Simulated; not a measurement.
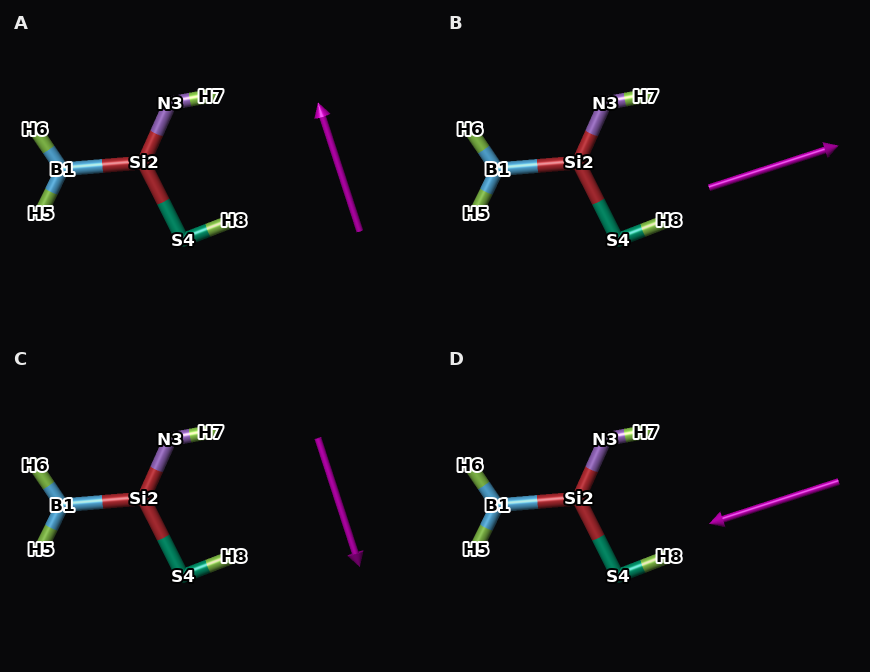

The same molecule four times, each with an arrow. The computed structure is the end point of a PBE0-D4/def2-TZVP optimisation. No frequency run is at hand to confirm it as a minimum. Level of theory: RKS PBE0-D4/def2-TZVP.

**Which arrow points along the dipole moment, from the negative to the positive end?**

C. The dipole moment is 1.62 D; it points from the side of H6 to the side of S4, H8 (the outermost atoms at the two ends).

Time and hardware: a run of the PBE0-D4/def2-TZVP calculation behind this (8 atoms in its input) took 39 s (wall time) on 2 threads of Arm Neoverse V2. The host was shared, and the program was a development build.
